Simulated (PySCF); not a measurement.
# NMR shielding calculation, with input and output: C4H9As

C4H9As, computed with GIAO B97-2/pcSseg-1 NMR shielding, non-relativistic, gas phase (PySCF 2.14.0).

The geometry comes from this level: GFN2-xTB. It belongs to a series of runs on one base structure; here: B97-2/pcSseg-1; guess sap; aux def2-universal-jkfit. Figures and captions count atoms from 1; the log counts them from 0 in places.

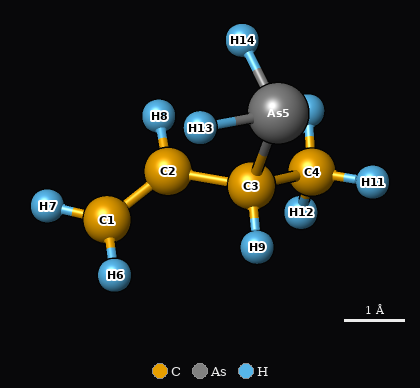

**Figure 1.** The input geometry (ball-and-stick view, seen at a tilt; atoms are numbered from 1 in the order of the input). Bond lengths as drawn: As–C 2.02 Å, As–H 1.50 Å, C–C 1.32 to 1.53 Å and C–H 1.08 to 1.10 Å.

**Input**
```
{"job": {"kind": "nmr", "xc": "B97-2", "basis": "pcSseg-1", "pop": true, "scf": {"guess": "sap", "aux": "def2-universal-jkfit"}}, "charge": 0, "multiplicity": 1}
C     -1.984345     0.352358    -0.614055
C     -0.695990     0.058569    -0.662424
C      0.176191    -0.128518     0.524352
C      1.037085    -1.384370     0.411106
As     1.380877     1.470945     0.751943
H     -2.506279     0.455294     0.324368
H     -2.571020     0.496659    -1.505427
H     -0.199136    -0.044390    -1.621407
H     -0.439874    -0.188015     1.429508
H      1.671790    -1.330592    -0.474706
H      1.680453    -1.487559     1.286941
H      0.415063    -2.275813     0.333231
H      0.285978     2.466922     0.499703
H      1.748529     1.538039    -0.705300
```

The first line tells a small driver script what to run in PySCF; the rest is the geometry in Å.

Machine: 1 CPU thread, shared host.

Run as:
```bash
OMP_NUM_THREADS=1 python <driver script> task.json out
```

**Output**
```
final grid: 106256 points
cycle   1  E = -2349.3534285524  dE =  3.926e+01  |g| = 8.067e+00  |ddm| = 2.311e+01
cycle   2  E = -2042.5210257012  dE =  3.068e+02  |g| = 2.145e+01  |ddm| = 3.020e+01
cycle   3  E = -2368.0031514450  dE = -3.255e+02  |g| = 8.405e+00  |ddm| = 1.896e+01
cycle   4  E = -2383.8573311192  dE = -1.585e+01  |g| = 4.180e+00  |ddm| = 1.735e+01
cycle   5  E = -2383.7255968374  dE =  1.317e-01  |g| = 3.843e+00  |ddm| = 1.833e+01
cycle   6  E = -2392.4633382063  dE = -8.738e+00  |g| = 2.119e+00  |ddm| = 8.292e+00
cycle   7  E = -2393.7911567461  dE = -1.328e+00  |g| = 6.325e-01  |ddm| = 2.258e+00
cycle   8  E = -2393.9003402106  dE = -1.092e-01  |g| = 4.618e-01  |ddm| = 1.190e+00
cycle   9  E = -2393.9387989466  dE = -3.846e-02  |g| = 2.701e-01  |ddm| = 4.973e-01
cycle  10  E = -2393.9600487031  dE = -2.125e-02  |g| = 4.449e-02  |ddm| = 2.589e-01
cycle  11  E = -2393.9606551626  dE = -6.065e-04  |g| = 1.515e-02  |ddm| = 6.670e-02
cycle  12  E = -2393.9607175650  dE = -6.240e-05  |g| = 4.267e-03  |ddm| = 2.268e-02
cycle  13  E = -2393.9607216815  dE = -4.116e-06  |g| = 1.578e-03  |ddm| = 5.200e-03
cycle  14  E = -2393.9607222957  dE = -6.142e-07  |g| = 4.688e-04  |ddm| = 2.018e-03
cycle  15  E = -2393.9607223562  dE = -6.052e-08  |g| = 6.116e-05  |ddm| = 5.435e-04
cycle  16  E = -2393.9607223572  dE = -9.513e-10  |g| = 2.875e-05  |ddm| = 9.579e-05
converged SCF energy = -2393.9607223572

GIAO shielding tensors (ppm)
atom      isotropic    diamagn.    paramagn.     s11        s22        s33       span
  0 C       74.796     253.673    -178.877    -27.756     94.523    157.619    185.374
  1 C       32.557     256.274    -223.716    -92.125     49.453    140.344    232.470
  2 C      146.003     245.735     -99.731    138.055    142.460    157.496     19.441
  3 C      163.446     246.472     -83.026    151.559    154.797    183.982     32.423
  4 As    1527.880    2877.161   -1349.281   1224.739   1467.672   1891.230    666.492
  5 H       26.634      31.890      -5.256     23.030     25.611     31.262      8.232
  6 H       26.887      29.925      -3.038     23.984     25.516     31.161      7.177
  7 H       25.671      32.983      -7.312     21.936     25.649     29.429      7.493
  8 H       29.240      32.600      -3.359     26.249     27.488     33.984      7.735
  9 H       30.749      30.475       0.275     26.697     29.591     35.960      9.263
 10 H       30.289      29.463       0.825     25.669     28.578     36.619     10.950
 11 H       30.375      29.577       0.798     26.069     27.453     37.604     11.535
 12 H       28.739      30.048      -1.309     21.802     25.257     39.158     17.356
 13 H       28.750      30.249      -1.499     22.877     25.659     37.715     14.838
```

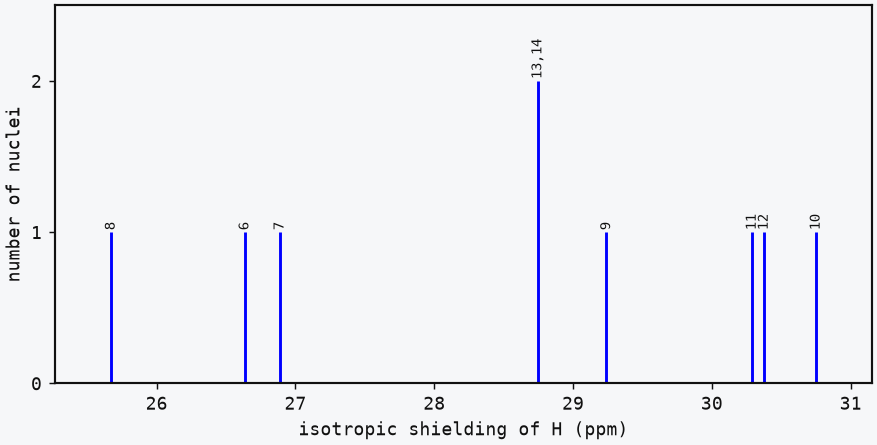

**Figure 2.** Isotropic shieldings of the hydrogen nuclei in this fixed geometry, labelled by atom number; shielding grows to the right, so chemical shift grows to the left. The least shielded is H8 (25.7 ppm), the most shielded H10 (30.7 ppm).

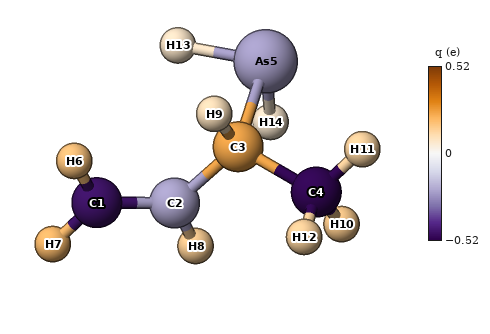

**Figure 3.** ESP-fitted charges, as the colour of each atom (ball-and-stick view, seen at a tilt; atoms are numbered from 1 in the order of the input). By element: C −0.49 to +0.24, As −0.22 and H +0.06 to +0.19 e.

**Summary**

```tsv
quantity	value
outcome	converged
total energy	−2393.960722 hartree
HOMO	−6.50 eV
LUMO	−0.09 eV
dipole moment	0.67 D
isotropic shielding, C	32.6 to 163.4 ppm
isotropic shielding, As	1527.9 ppm
isotropic shielding, H	25.7 to 30.7 ppm
wall time	9.3 s
peak memory	0.74 GiB
```

Settings chosen away from the usual ones: B97-2/pcSseg-1; guess sap; aux def2-universal-jkfit. Spin–orbit coupling is left out, which matters for the heavy atoms.

Hardware used: one thread of AMD EPYC 9R45. The machine was shared with other jobs.
